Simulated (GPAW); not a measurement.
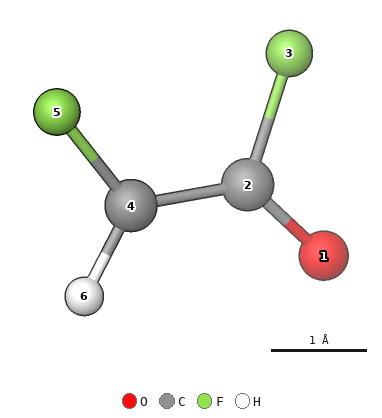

Fig. 1: The structure as given in the input (ball-and-stick view, seen at a tilt; atoms are numbered from 1 in the order of the input). Bond lengths as drawn: C–C 1.34 Å, C–F 1.40 to 1.46 Å, C–H 1.08 Å and C–O 1.23 Å.

## Property calculation of C2HF2O (charge −1)

C2HF2O, charge −1, computed with RPBE/real-space grid, scalar-relativistic datasets (GPAW 26.7.0).

The geometry comes from this level: GFN2-xTB.

The input (gs.py)
```python
from ase.io import read
from gpaw import GPAW

atoms = read('gs.xyz')
atoms.center(vacuum=5.5)

gpaw_calc = GPAW(mode='fd',
                 h=0.25,
                 xc='RPBE',
                 charge=-1,
                 maxiter=100,
                 symmetry='off',
                 txt='-')
atoms.calc = gpaw_calc

energy = atoms.get_potential_energy()
print(f'Energy: {energy:.5f} eV')
forces = atoms.get_forces()
print('Forces (eV/Ang)')
for symbol, f in zip(atoms.symbols, forces):
    print(f'{symbol:2} {f[0]:9.4f} {f[1]:9.4f} {f[2]:9.4f}')
homo, lumo = gpaw_calc.get_homo_lumo()
print(f'HOMO = {homo:.3f} eV')
print(f'LUMO = {lumo:.3f} eV')
print(f'Gap                     {lumo - homo:.3f} eV')
```

File gs.xyz
```
6

O     -0.978410    -1.518090    -0.116880
C     -0.439460    -0.429220    -0.292730
F     -0.804870     0.254980    -1.526510
C      0.439290     0.263690     0.452120
F      0.956360     1.508470     0.089180
H      0.827080    -0.079820     1.394820
```

Run on 1 thread of Intel Xeon @ 2.60GHz (Ice Lake), 24 GiB of memory available, shared host.

Command:
```bash
python3 -u gs.py | tee gs.out
```

The program's output
```
__  _  _
 | _ |_)|_||  |
 |__||  | ||/\| - 26.7.0

units:  Angstrom and eV
cores:  1
OpenMP: False

Versions:
  Python: 3.12.14
  ASE:    3.29.0
  Numpy:  2.5.5
  Scipy:  1.18.1
  Libxc:  7.0.0

        _gpaw.cpython-312-x86_64-linux-gnu.so

Input parameters:
  mode=FD(),
  charge=-1,
  h=0.25,
  maxiter=100,
  symmetry=Symmetry(point_group=False, time_reversal=False),
  xc=XC(name='RPBE')

Diagonalizing LCAO Hamiltonian
Converting LCAO to fd mode
          .-------------------------------.
         /|                               |
        / |                               |
       /  |                               |
      /   |                               |
     /    |                               |
    /     |                               |
   /      |                               |
  /       |                               |
 *        |                               |
 |        |                               |
 |        |             H                 |
 |        |            C F                |
 |        |                               |
 |        |       O C                     |
 |        |         F                     |
 |        |                               |
 |        .-------------------------------.
 |       /                               /
 |      /                               /
 |     /                               /
 |    /                               /
 |   /                               /
 |  /                               /
 | /                               /
 |/                               /
 *-------------------------------*

Atoms  # Å, Bohr magnetons
|   | symbol |        x |        y |        z |    initial magnetic moments |
|---|--------|----------|----------|----------|-----------------------------|
| 0 |      O | 5.500000 | 5.500000 | 6.909630 | ( 0.0000,  0.0000,  0.0000) |
| 1 |      C | 6.038950 | 6.588870 | 6.733780 | ( 0.0000,  0.0000,  0.0000) |
| 2 |      F | 5.673540 | 7.273070 | 5.500000 | ( 0.0000,  0.0000,  0.0000) |
| 3 |      C | 6.917700 | 7.281780 | 7.478630 | ( 0.0000,  0.0000,  0.0000) |
| 4 |      F | 7.434770 | 8.526560 | 7.115690 | ( 0.0000,  0.0000,  0.0000) |
| 5 |      H | 7.305490 | 6.938270 | 8.421330 | ( 0.0000,  0.0000,  0.0000) |

Unit cell  # Å
| periodic |         x |         y |         z |   lengths |    angles |
|----------|-----------|-----------|-----------|-----------|-----------|
|       no | 12.934770 |  0.000000 |  0.000000 | 12.934770 | 90.000000 |
|       no |  0.000000 | 14.026560 |  0.000000 | 14.026560 | 90.000000 |
|       no |  0.000000 |  0.000000 | 13.921330 | 13.921330 | 90.000000 |

Number of symmetries: 1
Symmetry operations  # r_c * U_cc + t_c -> r_c
|   | kind |            matrix            |
|---|------|------------------------------|
| 0 |  E   |  1, 0, 0,  0, 1, 0,  0, 0, 1 |

BZ-sampling:
  Number of BZ points: 1
  Number of IBZ points: 1

  Monkhorst-Pack size: [1, 1, 1]
  Monkhorst-Pack shift: [0, 0, 0]

K-points  # in reciprocal-cell coordinates
|   |                                coordinates |     weight |
|---|--------------------------------------------|------------|
| 0 | (  0.00000000,   0.00000000,   0.00000000) | 1.00000000 |

Uniform wave function grid shape: (np.int64(51), np.int64(55), np.int64(55))
Spin-components: 1 (collinear spins)
Bands:           21
Projectors:      28
Spin-degeneracy: 2
Datatype:        float64

  Storage: CPU
  Wave functions: 25_918_200 bytes (25_918_200 per core)

Parallelization:
  kpt:    1
  domain: 1
  band:   1

Density:
  Valence electrons: 29.0
  Components: 1
  Grid points: [52 56 56]
  Charge: -1.0  # |e|

Potential:
  Grid points: [52 56 56]

species:
  O:
    name:    Oxygen
    Z:       8.0
    valence: 6
    core:    2
    charge:  0.0  # [|e|]
    file:    O.RPBE.gz
    compensation charges:
      type: gauss
      rc: 0.21  # [Å]
      lmax: 2
    cutoffs:
      filter: 1.17  # [Å]
      core: 0.83  # [Å]
    projectors
    | kind |    occ | energy [eV] | rcut [Å] |
    |------|--------|-------------|----------|
    |   2s |  2.000 |     -24.041 |    0.688 |
    |   2p |  4.000 |      -8.984 |    0.598 |
    |    s |        |       3.170 |    0.688 |
    |    p |        |      18.228 |    0.598 |
    |    d |        |       0.000 |    0.619 |

    Using partial waves for O as LCAO basis

  C:
    name:    Carbon
    Z:       6.0
    valence: 4
    core:    2
    charge:  0.0  # [|e|]
    file:    C.RPBE.gz
    compensation charges:
      type: gauss
      rc: 0.20  # [Å]
      lmax: 2
    cutoffs:
      filter: 1.14  # [Å]
      core: 1.14  # [Å]
    projectors
    | kind |    occ | energy [eV] | rcut [Å] |
    |------|--------|-------------|----------|
    |   2s |  2.000 |     -13.815 |    0.635 |
    |   2p |  2.000 |      -5.254 |    0.635 |
    |    s |        |      13.396 |    0.635 |
    |    p |        |      21.957 |    0.635 |
    |    d |        |       0.000 |    0.635 |

    Using partial waves for C as LCAO basis

  F:
    name:    Fluorine
    Z:       9.0
    valence: 7
    core:    2
    charge:  0.0  # [|e|]
    file:    F.RPBE.gz
    compensation charges:
      type: gauss
      rc: 0.20  # [Å]
      lmax: 2
    cutoffs:
      filter: 1.14  # [Å]
      core: 0.74  # [Å]
    projectors
    | kind |    occ | energy [eV] | rcut [Å] |
    |------|--------|-------------|----------|
    |   2s |  2.000 |     -29.979 |    0.635 |
    |   2p |  5.000 |     -11.057 |    0.635 |
    |    s |        |      -2.768 |    0.635 |
    |    p |        |      16.154 |    0.635 |
    |    d |        |       0.000 |    0.635 |

    Using partial waves for F as LCAO basis

  H:
    name:    Hydrogen
    Z:       1.0
    valence: 1
    core:    0
    charge:  0.0  # [|e|]
    file:    H.RPBE.gz
    compensation charges:
      type: gauss
      rc: 0.15  # [Å]
      lmax: 2
    cutoffs:
      filter: 0.85  # [Å]
      core: 0.53  # [Å]
    projectors
    | kind |    occ | energy [eV] | rcut [Å] |
    |------|--------|-------------|----------|
    |   1s |  1.000 |      -6.572 |    0.476 |
    |    s |        |      20.639 |    0.476 |
    |    p |        |       0.000 |    0.476 |

    Using partial waves for H as LCAO basis

Reference energy: -9547.143191  # eV

eigensolver:
  PPCG
  Converge bands: occupied
  niter=2

density mixing:
  MSR1-Mixer
  Pratt-step length: 0.05
  Maximum mixing coefficient: 0.75
  Old densities: 10
  SVD Regularization: 0.005
  Good broyden scale: 1.0
  Trust region scale: 1.0
  Backstep threshold: 4.0
  History deletion threshold: 6.0
  Fourier metric: weight=20.0, sigma=0.015

occupation numbers:
  # Zero width

FastPoissonSolver using
    Stencil: 6*3+1=19 point O(h^6) finite-difference Laplacian
    FFT axes: []
    FST axes: [np.int64(0), np.int64(1), np.int64(2)]

xc functional:
  name: RPBE with 2 nearest neighbor stencil
interpolation: tri-quintic # 5. degree polynomial

Initialization done in: 1.639 s

convergence criteria:
- Maximum [total energy] change in last 3 cyles: 0.0005 eV / valence electron
- Maximum integral of absolute [dens]ity change: 0.0001 electrons / valence electron
- Maximum integral of absolute [eigenst]ate change: 4e-08 eV^2 / valence electron
maximum number of iterations: 100

SCF iterations
|iter     |     time |      energy | eigst |  dens |
|---------|----------|-------------|-------|-------|
|iter:   1| 00:00:02 |  -40.534301 | +0.98 |       |
|iter:   2| 00:00:04 |  -40.369687 | -0.20 | -0.95 |
|iter:   3| 00:00:05 |  -39.244371 | -0.05 | -0.99 |
|iter:   4| 00:00:06 |  -39.251035 | -0.76 | -1.45 |
|iter:   5| 00:00:07 |  -39.255441c| -1.47 | -1.82 |
|iter:   6| 00:00:08 |  -39.257664c| -2.12 | -2.22 |
|iter:   7| 00:00:10 |  -39.258048c| -2.96 | -2.60 |
|iter:   8| 00:00:11 |  -39.258104c| -3.63 | -3.14 |
|iter:   9| 00:00:12 |  -39.258119c| -4.22 | -3.48 |
|iter:  10| 00:00:13 |  -39.258120c| -4.79 | -3.93 |
|iter:  11| 00:00:15 |  -39.258121c| -5.38 | -4.45c|
|iter:  12| 00:00:16 |  -39.258122c| -5.81 | -4.82c|
|iter:  13| 00:00:17 |  -39.258122c| -6.29 | -4.93c|
|iter:  14| 00:00:18 |  -39.258122c| -6.79 | -5.19c|
|iter:  15| 00:00:20 |  -39.258122c| -7.28 | -5.37c|
|iter:  16| 00:00:20 |  -39.258122c| -7.49c| -5.58c|

Converged in 16 steps
SCF loop duration: 18.975 s (1.186 s/step)
Energy contributions relative to reference atoms: (reference = -9547.143191)

Energy contributions:
  Kinetic:          50.717047
  Coulomb:         -53.019844
  Zero:              4.102123
  External:          0.000000
  Xc:              -41.057448
  Entropy:           0.000000
  Spinorbit:         0.000000
  ----------------------------
  Free energy:     -39.258122
  Extrapolated:    -39.258122

dipole moment: (-6.074333, -6.745071, -6.641088)  # |e|*Ang

Fermi level: 2.020
Eigenvalues  # (at kpt = [0.000, 0.000, 0.000])
| band index |      eig [eV] | occ [0-2] |
|------------|---------------|-----------|
|          0 |       -24.430 |     2.000 |
|        ... |               |           |
|          7 |        -5.457 |     2.000 |
|          8 |        -4.907 |     2.000 |
|          9 |        -4.556 |     2.000 |
|         10 |        -3.543 |     2.000 |
|         11 |        -3.165 |     2.000 |
|         12 |        -2.574 |     2.000 |
|         13 |        -1.048 |     2.000 |
|         14 |         1.072 |     2.000 |
|         15 |         2.969 |     0.000 |
|         16 |         3.414 |     0.000 |
|         17 |         3.432 |     0.000 |
|         18 |         3.540 |     0.000 |
|         19 |         3.990 |     0.000 |
|         20 |         4.047 |     0.000 |

Gap: 1.897 eV
Transition (v -> c):
  (s=0, k=0, n=14, [0.00, 0.00, 0.00]) -> (s=0, k=0, n=15, [0.00, 0.00, 0.00])
No difference between direct/indirect transitions
vacuum-level: 0.000  # V
Energy: -39.25812 eV

Forces  # eV/Ang
|        x |        y |        z |
|----------|----------|----------|
| -0.35515 | -1.00378 |  0.32831 |  # O    0
| -1.63208 | -1.30089 | -1.14501 |  # C    1
| 10.65351 | -2.36651 | -7.39665 |  # F    2
|  2.16289 |  0.17538 |  0.18102 |  # C    3
|  8.00588 | -1.58079 |  8.05841 |  # F    4
| -0.18433 | -0.04904 | -0.04008 |  # H    5

Force computation time: 0.037  # s
Forces (eV/Ang)
O    -0.3551   -1.0038    0.3283
C    -1.6321   -1.3009   -1.1450
F    10.6535   -2.3665   -7.3966
C     2.1629    0.1754    0.1810
F     8.0059   -1.5808    8.0584
H    -0.1843   -0.0490   -0.0401
HOMO = 1.072 eV
LUMO = 2.969 eV
Gap                     1.897 eV
```

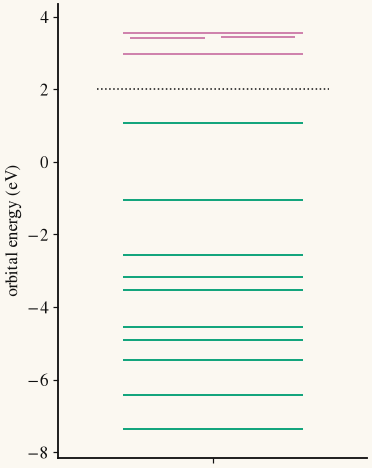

Fig. 2: Orbital energies near the frontier; the dotted line parts filled from empty levels, and levels within 0.02 eV of each other stand side by side. Highest filled 1.07 eV, lowest empty 2.97 eV, 1.90 eV apart.

Results in brief

```csv
quantity,value
outcome,converged
energy relative to the program's reference atoms,−39.2581 eV
largest force,13.184 eV/Å
HOMO,1.07 eV
LUMO,2.97 eV
wall time,21 s
peak memory,0.55 GiB
```

Further notes kept with the run: highest occupied level above vacuum. On so coarse a grid the energy depends on the position of the molecule, which gives spurious forces.
